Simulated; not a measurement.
# Formation energy of Ag_Sr in SrO

Ag on a Sr site (Ag_Sr) in SrO (Fm3̄m), in a supercell of 64 atoms, by PBE. Formation energies are given with chemical potentials of the pure elements. For Sr that is the Sr-rich limit. Other conditions shift all charge states alike, by an amount that depends on the compounds of Ag too. The solid line is the lowest formation energy, dotted lines continue each charge state, and the slope is the charge.

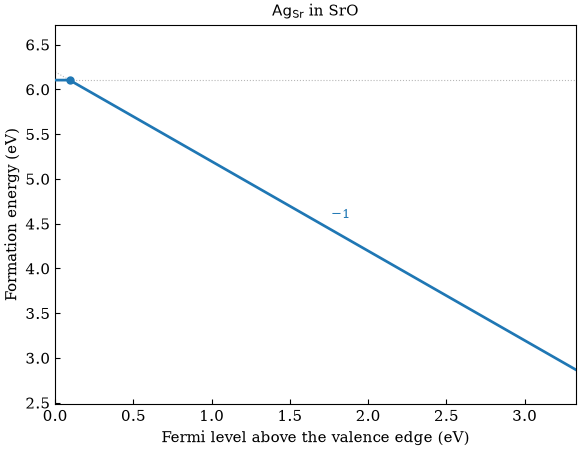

From the valence edge to the conduction edge the lowest charge state goes 0 → −1. The transition level is ε(0/−1) = 0.09 eV above the valence edge. ε(0/−1) lies so close to a band edge that a cell of 64 atoms can't tell it from a shallow level.

| charge state | formation energy at the valence edge (eV) | at the conduction edge (eV) |
| --- | --- | --- |
| 0 | 6.10 | 6.10 |
| −1 | 6.20 | 2.87 |

Charge states from 0 to −1 were run. The corrections for finite cell size reach 0.07 eV. PBE gives a gap of 3.33 eV, probably less than the measured one, and it can misplace deep levels by an eV or more. Ag is taken from the pure element. If one of its compounds is more stable under these conditions, the defect costs more, by the same amount in every charge state.

Values given without a source come from calculations.

Measured cost of this study's runs, whether or not they are used above, all on 4 threads of Arm Neoverse V2, shared host:

| run | level | formula | atoms | charge | k-mesh | cutoff | wall time |
| --- | --- | --- | --- | --- | --- | --- | --- |
| relaxation of atoms | PBE | Sr31AgO32 | 64 | -1 | 1×1×1 | 420 eV | 40 s |
| relaxation of atoms | PBE, spin-polarised | Sr31AgO32 | 64 | 0 | 1×1×1 | 420 eV | 2.7 min |
| SCF and bands | PBE | SrO | 8 | 0 | 2×2×2 | 420 eV | 2.8 s |
| SCF, from a saved state | PBE | Sr31AgO32 | 64 | -1 | 2×2×2 | 420 eV | 1.8 min |
| SCF, from a saved state | PBE, spin-polarised | Sr31AgO32 | 64 | 0 | 2×2×2 | 420 eV | 5.6 min |
| SCF and fields at the nuclei, from a saved state | PBE, spin-polarised | Sr31AgO32 | 64 | 0 | 2×2×2 | 420 eV | 5.3 min |
| SCF and bands | PBE | SrO | 8 | 0 | 4×4×4 | 420 eV | 2.9 s |
| place-levels (post-processing) | PBE | Sr31AgO32 | 64 | 0 | – | – | 0.19 s |

Each time is that of one step. Some steps read the files of earlier runs, which need not all be listed here.
